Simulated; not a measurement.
## Single-point calculation of SiNH3O

System: SiNH3O.
Method: SVWN5/def2-SVP, RKS.

The geometry was optimised with B3LYP/def2-SVP.

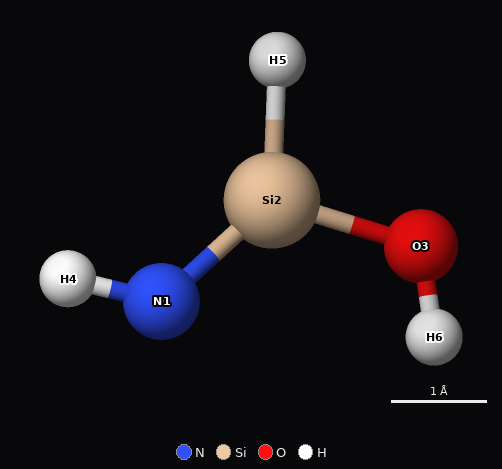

*The input geometry (ball-and-stick view, seen on its broad side; atoms are numbered from 1 in the order of the input).*

Bond lengths as drawn: H–N 1.02 Å, H–O 0.97 Å, H–Si 1.48 Å, N–Si 1.59 Å and O–Si 1.65 Å.

Results in brief

- outcome: converged
- total energy: −418.937890 hartree
- basis functions: 61
- SCF solution under orbital rotations: stable
- hardware: 1 thread of Intel Xeon (Granite Rapids), 32 GiB of memory available, shared host
- peak memory: 0.098 GiB

Input
```yaml
crystal:
  periodic: [false, false, false]
  atoms:
    - {symbol: "N", position_ang: [-0.378359, 1.054041, -0.880388]}
    - {symbol: Si, position_ang: [0.104608, 0.232092, 0.396373]}
    - {symbol: O, position_ang: [1.418411, -0.755780, 0.308003]}
    - {symbol: H, position_ang: [-1.180505, 1.678292, -0.886662]}
    - {symbol: H, position_ang: [-0.361298, 0.103071, 1.796456]}
    - {symbol: H, position_ang: [1.848443, -0.785716, -0.558483]}
basis:
  gaussian: {orbitals: def2-SVP}
hamiltonian: {xc: {name: SVWN5}}
```

Run as:
```bash
dft run molecule.yaml --threads 1 --pin off --max-ram 3480MiB --events-out events.jsonl --progress --plain --runs-dir runs
```

What the program printed
```
Functional definition: SVWN5
  name "SVWN5"
  exchange = slater_x
  correlation = vwn5_c
685 factors; their error is unknown
mean field evaluation 1: about -11384.7086 eV, gradient 8.6e1 eV
mean field evaluation 2: about -11301.8495 eV, gradient 1.7e2 eV
mean field evaluation 4: about -11398.6271 eV, gradient 2.7e1 eV
mean field evaluation 8: about -11399.9263 eV, gradient 1.1e-1 eV
mean field evaluation 16: about -11399.8807 eV, gradient 6.1e-5 eV
mean field -11399.88071848 eV, -418.9378892876 hartree, gradient 6.1e-5 eV, S^2 0.000000; 0 other end points of the search recorded, 0 dependent functions left out
reference -11399.88074503 eV, -418.9378902633 hartree; 16, 16 occupied and 45, 45 virtual orbitals, 685 factors
Total energy: -11399.88074503 eV, -418.9378902633 hartree
```

The run behind this (6 atoms in its input) needed 0.28 s of wall time on one thread of Intel Xeon 6975P-C (Granite Rapids). The machine was shared, and the program was a development build.
